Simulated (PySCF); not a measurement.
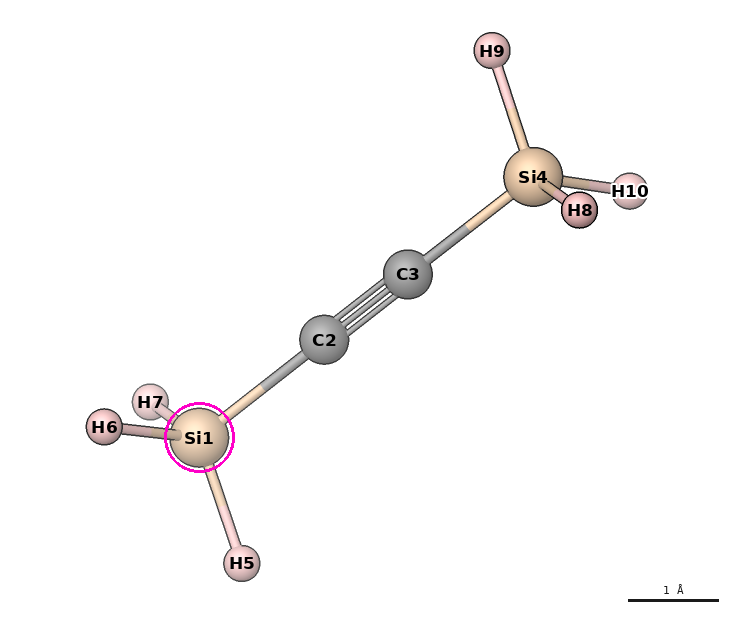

Orthographic view. Depth is shown by fading: the farther an atom, the more it takes the colour of the background. The geometry was computed by an optimisation with PBE0-D3(BJ)/def2-SVP. No frequency run is at hand to confirm it as a minimum.

### Name the neighbours of the circled atom.

The circled atom is Si1; it is bonded to C2, H5, H6, H7.

### Which atom is farthest from the viewer?

H7, 1.9 Å behind the mean position.

### What is the shortest path along bonds from the circled atom to H10?

Si1–C2–C3–Si4–H10, 4 bonds; through space the two are 5.57 Å apart.

### Of Si4 and H10, which is nearer the viewer?

Si4; the bond to H10 points away from the viewer, so it looks shorter than its 1.49 Å.

Run time: the PBE0-D3(BJ)/def2-SVP geometry optimisation behind this (10 atoms in its input) needed 20 s (wall time) on one thread of Intel Xeon Platinum 8488C, with a peak memory of 0.39 GiB. The host was shared, so the time is rough.
